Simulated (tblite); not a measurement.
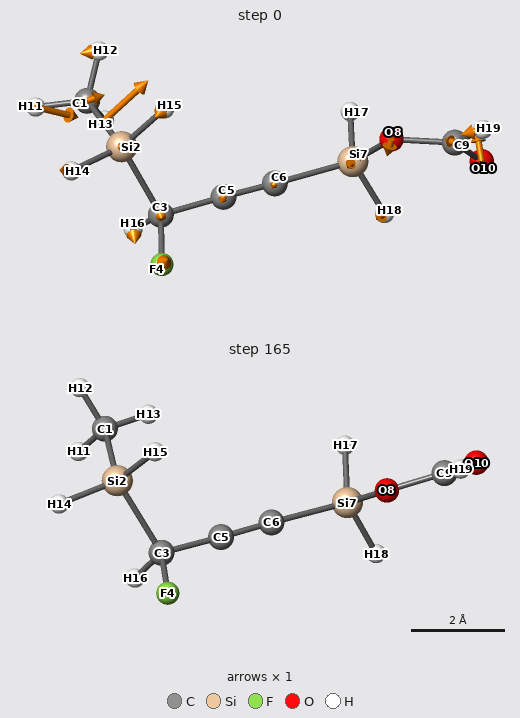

The structure of C5H9FO2Si2 before (top) and after (bottom) a relaxation, at one scale. The orange arrows give the displacements, at their true length.

Style: ball-and-stick. Shown at a tilt.

Level of theory: GFN2-xTB geometry optimisation, gas phase in tblite 0.8.0. 

Question: Summarise the run.

Answer: The atom that moves furthest after the best rigid fit is H13 (1.36 Å). Largest moves by element: H 1.36 Å, O 0.72 Å, F 0.45 Å, C 0.41 Å, Si 0.25 Å. Some distances before and after: Si2–C3 1.865 → 1.941 Å, Si7–O8 1.753 → 1.679 Å, O8–C9 1.375 → 1.305 Å, C9–O10 1.261 → 1.195 Å. Among the angles between lasting bonds that change: O8–C9–H19 124.0° → 110.9°, O8–C9–O10 117.6° → 125.8°, H17–Si7–H18 107.7° → 114.0°. Among other motions, groups turn about C1–Si2 by about 50°, Si7–O8 by about 25°, Si2–C3 by about 25°. After 165 geometry steps the energy has fallen by 0.831 eV. Cost: 1.7 s on 1 thread of Arm Neoverse V1, on a shared host.
